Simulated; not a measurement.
A free Fr atom; electrons: [Xe] 4f14 5d10 6s2 6p5.5 7s1.5. Method: scalar-relativistic Kohn-Sham, BLYP, spin-unpolarised, spherical densities, finite nucleus; computed with the in-house radial solver.

```
Z 87
configuration [Hg] 6p5.5 7s1.5
relativity scalar-relativistic
functional b88,lyp
spin unpolarised
nucleus finite rms 5.6951 fm
c 137.035999084
```

The run was one of a batch (task.json lists them), launched with:
```bash
python run_ks.py task.json out
```

Wanted: the screened charge −r V(r) of the Kohn-Sham potential.

Close to the nucleus it reaches 86.7, near the nuclear charge 87; inside the finite nucleus, left of the plot, it would fall to zero. It falls through 43.5, midway between the nuclear and the ionic charge, at r = 0.15 bohr, and stands at 0.15 at the end of the plot (r = 17 bohr); the net charge is 0. The exact potential would level off one unit above the net charge.

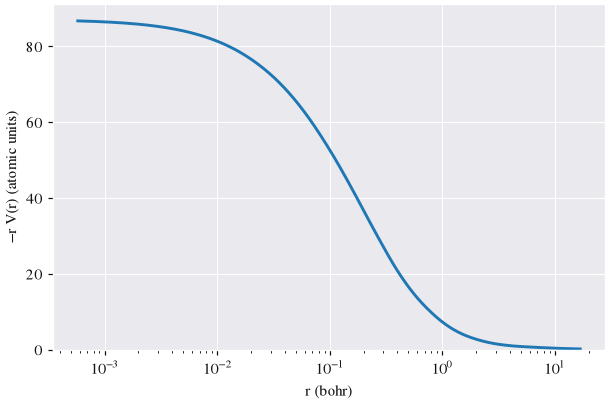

The run behind this needed 0.16 s on one thread of Arm Neoverse V2. The host was shared with other jobs, which can slow a run.
